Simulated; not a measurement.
The calculation's input:

```
crystal:
  lattice:
    - [4.1204, -0.00081, -0.0112]
    - [0.00404, 6.42722, 0.0536]
    - [0.02791, 3.20707, 7.74994]
  atoms:
    - { symbol: H, position: [0.90366, 0.21821, 0.48851] }
    - { symbol: H, position: [0.40337, 0.78177, 0.51142] }
    - { symbol: Pb, position: [0.39455, 0.30863, 0.70725] }
    - { symbol: Pb, position: [0.89489, 0.69135, 0.29266] }
    - { symbol: "N", position: [0.63409, 0.1999, 0.2073] }
    - { symbol: "N", position: [0.13386, 0.80012, 0.79275] }
    - { symbol: O, position: [0.90829, 0.32866, 0.54369] }
    - { symbol: O, position: [0.53792, 0.39076, 0.19497] }
    - { symbol: O, position: [0.53483, 0.11279, 0.10602] }
    - { symbol: O, position: [0.83718, 0.08887, 0.32672] }
    - { symbol: O, position: [0.40817, 0.67132, 0.45624] }
    - { symbol: O, position: [0.03774, 0.60924, 0.8052] }
    - { symbol: O, position: [0.03429, 0.88737, 0.89397] }
    - { symbol: O, position: [0.33716, 0.91101, 0.6733] }
hamiltonian:
  xc: pbe
  pseudopotentials: { kind: paw }
kpoints:
  mp_grid: { grid: [7, 5, 4] }
scf:
  occupations: { method: fermi_dirac, width: 0.05 }
output:
  forces: true
  stress: true
  eigenvalues: true
  write_density: true
  write_potential: true
  elf: true
  volumetric_format: npy
```

Launched as:

```sh
dft run input.yaml --threads 8 --pin off --max-ram 20480MiB --backend cpu --events-out ev --progress --plain --runs-dir out
```

Below, planes, directions and counts refer to the conventional cell (a = 6.43 Å, b = 4.12 Å, c = 8.34 Å, α = 90.02°, β = 112.23°, γ = 90.02°).

Space group P2₁ (the run itself found P1); a generated structure, not necessarily the stable one.

These are results of Kohn-Sham DFT of a periodic cell, PBE, built-in PAW, not measurements.

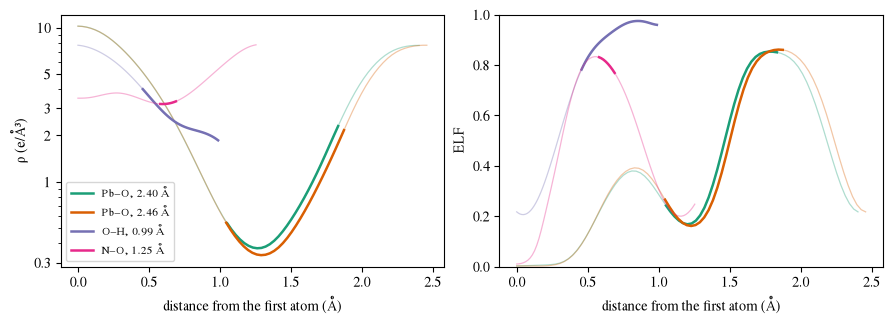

HPbNO4. Valence pseudo-density and ELF along straight lines between neighbouring atoms. Thin, pale parts lie inside the atomic spheres.

In a PAW calculation such maps are meaningful between the atoms, not at the nuclei.

Q: Compare the contacts.

A: Pb–O (2.40 Å): ρ at the midpoint is about 0.39 e/Å³; the ELF peaks at about 0.85 in the valence shell of O, 0.6 Å from its nucleus, and drops to about 0.15 between the two atoms.
Pb–O (2.46 Å): ρ at the midpoint is about 0.35 e/Å³; the ELF is about 0.15 at the midpoint: no shared electron pair shows on this line.
O–H (0.99 Å): the density is about 3.7 e/Å³ at the midpoint; the ELF climbs to about 1 towards the hydrogen, as it does in any bond to H: a covalent bond by its length.
N–O (1.25 Å): the density is about 3.2 e/Å³ at the midpoint; the ELF peaks at about 0.85 between the atoms (inside overlapping PAW spheres, so only a guide) (localised, covalent bonding).

Timing: a run of the calculation behind this (14 atoms in its input) needed 16 s of wall time on 8 threads of Arm Neoverse V1, with a peak memory of 1.1 GiB. The host was shared with other jobs. The program was a development build.
